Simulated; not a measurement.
# 1T-PtSe₂ bilayer from above and from the side

1T-PtSe₂ bilayer; a = 3.735 Å in the plane. Cell and atoms were relaxed with PBE with D3(BJ) dispersion.

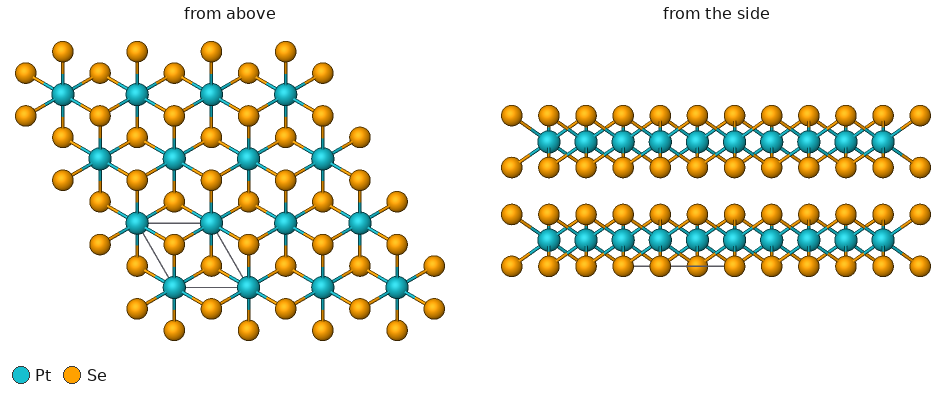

Two layers lie on one another. The gap between them, from the highest nuclei of one to the lowest of the next, measures 2.36 Å, and no bonds cross it. The closest atoms on its two sides are 3.20 Å apart. Each Pt has six Se neighbours, 2.51–2.53 Å away, at the corners of a distorted octahedron. Seen from above, the upper and lower neighbours of Pt show at different places, turned by about 60°, which tells the octahedron from a prism.

The run (cell relaxation, PBE-D3(BJ), PtSe2, 6 atoms, k-mesh 12×12×1, cutoff 420 eV) took 2.6 min on 4 threads of AMD EPYC (Zen 3), shared host.
